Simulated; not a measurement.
# States layer by layer in F/W(100)

The density of states of F/W(100), projected onto the atoms of each layer (PBE, 6 × 6 k-points in the plane). Symbols along the top name the layers, the dashed line is the Fermi level. The brightest or darkest 1 % of values share one colour.

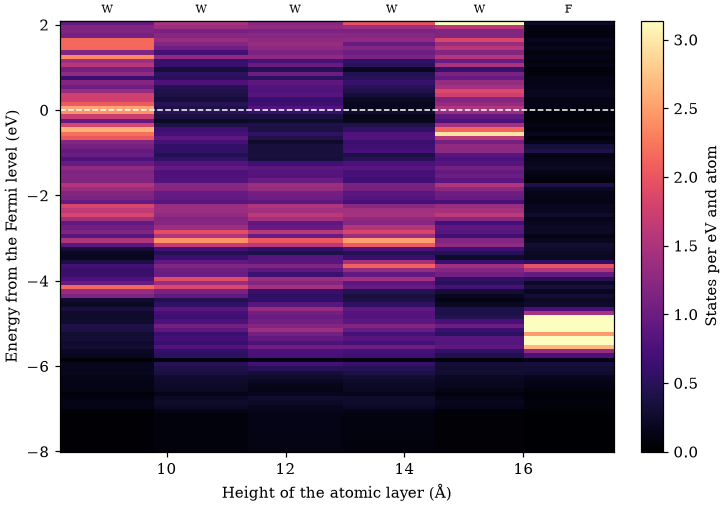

The filled F states in this window gather around −5.2 eV: 74 % of them lie within 0.75 eV of it. Within 1 eV of the Fermi level the W layer at 9.0 Å has the most states, 1.58 per eV and atom, and the F layer at 16.8 Å the fewest, 0.14. There is one F atom to 20.0 Å² of surface. F sits on the upper face alone, in hollows; whether it would rather sit elsewhere isn't told here. The lower face is bare. Only some of the empty bands were computed, so the map stops below the last of them and may lack states near its top. Spin–orbit coupling is left out.

Cost of the run (relaxation of atoms and DOS, PBE, W10F, 22 atoms, k-mesh 6×6×1, cutoff 420 eV): 8.1 min of wall time on 4 threads of Arm Neoverse V1, shared host.
